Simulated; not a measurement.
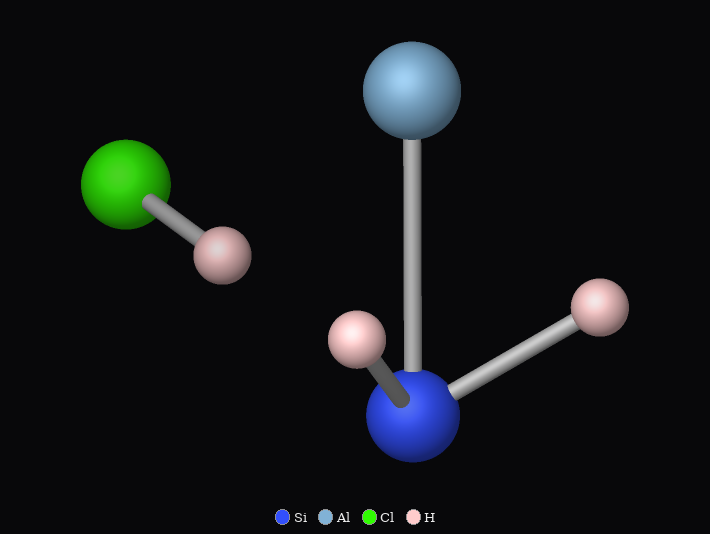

State: neutral, doublet. The geometry was computed by an optimisation with PBE0-D4/def2-TZVP. No frequency run is at hand to confirm it as a minimum. Level of theory: UKS PBE0-D4/def2-TZVPP.

Give the HOMO energy (Kohn–Sham orbital) at this level.

Answer. −6.04 eV.

What is the ⟨S²⟩ of the determinant?

Answer. 0.768.

Time and hardware: the PBE0-D4/def2-TZVPP run behind this (6 atoms in its input) needed 5 s of wall time on 2 threads of Arm Neoverse V1. The host was shared, and the program was a development build.
